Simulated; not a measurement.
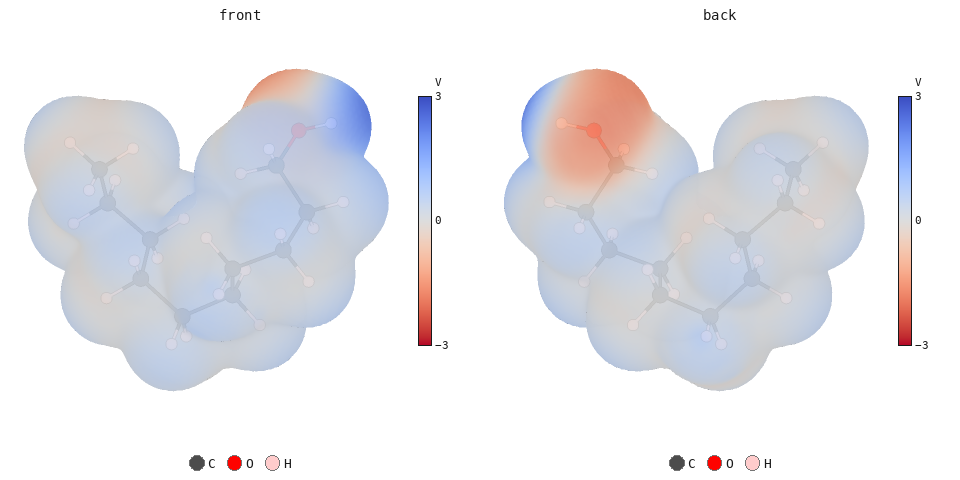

*C$_{10}$H$_{22}$O. The molecular electrostatic potential painted on the density surface at 0.002 e/bohr³, seen from the front and from behind; red is negative and blue positive.*

Geometry: PBE0-D4/def2-TZVP.

Method: RKS PBE0-D4/def2-TZVPP.

Input file:

```
crystal:
  periodic: [false, false, false]
  atoms:
    - {symbol: C, position_ang: [0.136880, -0.113841, 3.344371]}
    - {symbol: C, position_ang: [-0.558537, 1.185331, 2.969573]}
    - {symbol: C, position_ang: [-0.881465, 1.303659, 1.485568]}
    - {symbol: C, position_ang: [-1.928633, 0.313649, 0.997966]}
    - {symbol: C, position_ang: [-2.297298, 0.475472, -0.472768]}
    - {symbol: C, position_ang: [-1.144720, 0.279059, -1.451298]}
    - {symbol: C, position_ang: [-0.518832, -1.105710, -1.394123]}
    - {symbol: C, position_ang: [0.578213, -1.334504, -2.428606]}
    - {symbol: C, position_ang: [1.779819, -0.403493, -2.310265]}
    - {symbol: C, position_ang: [2.503162, -0.509375, -0.981860]}
    - {symbol: O, position_ang: [3.619696, 0.350833, -0.893711]}
    - {symbol: H, position_ang: [1.064102, -0.237535, 2.776509]}
    - {symbol: H, position_ang: [0.395176, -0.133284, 4.405631]}
    - {symbol: H, position_ang: [-0.491779, -0.984996, 3.145992]}
    - {symbol: H, position_ang: [0.078502, 2.026796, 3.260741]}
    - {symbol: H, position_ang: [-1.483064, 1.288857, 3.550086]}
    - {symbol: H, position_ang: [0.046867, 1.180989, 0.915342]}
    - {symbol: H, position_ang: [-1.233005, 2.320128, 1.271889]}
    - {symbol: H, position_ang: [-1.588060, -0.710590, 1.178971]}
    - {symbol: H, position_ang: [-2.835417, 0.435876, 1.602090]}
    - {symbol: H, position_ang: [-3.095776, -0.234625, -0.718011]}
    - {symbol: H, position_ang: [-2.721605, 1.474931, -0.623605]}
    - {symbol: H, position_ang: [-0.380848, 1.042054, -1.271187]}
    - {symbol: H, position_ang: [-1.510603, 0.460001, -2.469001]}
    - {symbol: H, position_ang: [-0.121269, -1.293711, -0.391544]}
    - {symbol: H, position_ang: [-1.304226, -1.855656, -1.545049]}
    - {symbol: H, position_ang: [0.150118, -1.228543, -3.431594]}
    - {symbol: H, position_ang: [0.923858, -2.372186, -2.354967]}
    - {symbol: H, position_ang: [2.489069, -0.642042, -3.113280]}
    - {symbol: H, position_ang: [1.482062, 0.637968, -2.464957]}
    - {symbol: H, position_ang: [1.845640, -0.215280, -0.160556]}
    - {symbol: H, position_ang: [2.795360, -1.555032, -0.799781]}
    - {symbol: H, position_ang: [4.206621, 0.154775, -1.628546]}
basis:
  gaussian: {orbitals: def2-TZVPP}
hamiltonian: {xc: pbe0, dispersion: d4}
output: {orbitals: {seedname: orbitals}}
```

Command:

```sh
dft run in.yaml --threads 10 --pin off --events-out ev --progress --plain --max-ram 110592MiB --backend cuda --devices 0, --max-vram 75GiB
```

**Which sites attract a positive test charge, and which a negative one?**

A positive charge is drawn to the negative regions and a negative charge to the positive ones. The most negative region (about −1.6 V, or −37 kcal/mol for a unit charge) lies over O11, the most positive (about +2.1 V, or +48 kcal/mol for a unit charge) over H33. O11 is a likely acceptor of a hydrogen bond.

Cost: the PBE0-D4/def2-TZVPP single point behind this (33 atoms in its input) needed 2.3 s on one NVIDIA H100 GPU, with 10 threads of AMD EPYC 7R13. The host was shared, and the program was a development build.
